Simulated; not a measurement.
# VMo$_{3}$Se$_{8}$: what the fields show

```xyz
12
Lattice="3.3027 0.0000 0.0000 -1.6513 2.8602 0.0000 0.0000 0.0000 28.7260" Properties=species:S:1:pos:R:3 pbc="T T T"
V     0.0000    0.0000   14.3630
Mo    0.0000    0.0000   21.5089
Mo    0.0000    0.0000    0.0000
Mo    0.0000    0.0000    7.2171
Se    0.0000    1.9068   23.2201
Se    0.0000    1.9068    1.7115
Se    0.0000    1.9068    8.9278
Se    0.0000    1.9068   15.9516
Se    1.6514    0.9534   27.0145
Se    1.6514    0.9534    5.5059
Se    1.6514    0.9534   12.7745
Se    1.6514    0.9534   19.7983
```

Space group P-3m1; a structure generated by program, which may or may not match a known phase; not relaxed (largest force 0.5 eV/Å); computed pressure about −6 GPa in this cell; computed without spin polarisation.

Method: DFT LDA, scalar-relativistic, plane waves, PAW.

In a PAW calculation such maps are meaningful between the atoms, not at the nuclei.

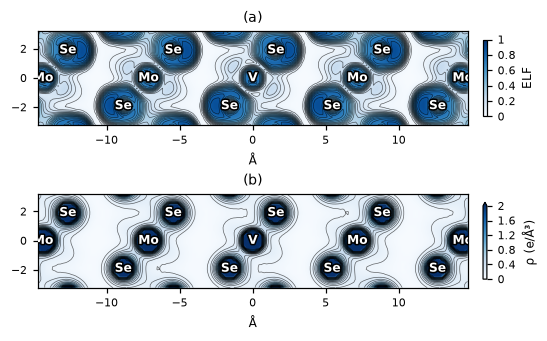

Figure 1. (a) ELF; (b) valence pseudo-density on the (110) plane of the conventional cell.

**What does the map show?**

Atoms in the plane: V, Mo and Se. V–Se (2.48 Å): ρ is about 0.46 e/Å³ halfway; the ELF is about 0.50 at the midpoint. Mo–Se (2.56 Å): ρ at the midpoint is about 0.48 e/Å³; the ELF is about 0.40 at the midpoint. Between the atoms the lowest density in this plane is 0.007 e/Å³. The features right at V and Mo lie inside the PAW spheres, where the map follows smoothed inner orbitals and isn't to be read closely.

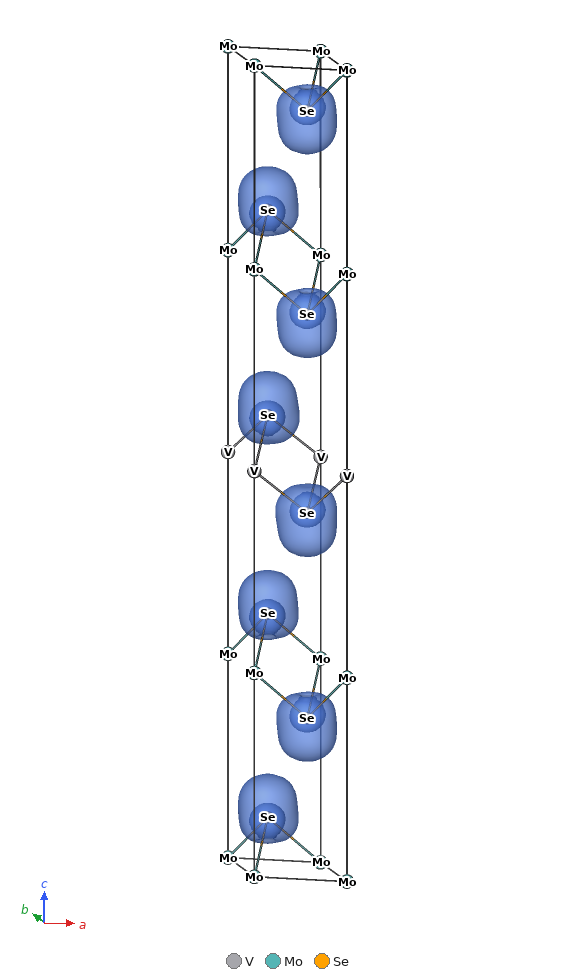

Figure 2. Isosurface of the electron localisation function at 0.7 (blue), seen slightly off an axis. Only the valence region is drawn (cores and ρ < 0.01 e/Å³ removed). Sticks mark near contacts.

**Where are the electrons localised?**

At this value the surface marks out eight regions wrapped around Se (the valence shell of each), counted in one cell of 12 atoms. Regions shared between cells count once.

**Does the calculation make it a metal, or give it a gap?**

It is gapless in this calculation (a metal or semimetal); semilocal functionals without U, or without the true magnetic order, often close the gap of such compounds.

The LDA single point behind this (12 atoms in its input) needed 2.1 min on 4 threads of Intel Xeon at 2.5 GHz (Skylake/Cascade Lake), with a peak memory of 2.3 GiB. The command was `dft run input.yaml --threads 4 --pin off --max-ram 8192MiB --backend cpu --events-out ev --progress --plain --runs-dir out`. The host was shared with other jobs. The program was a development build.
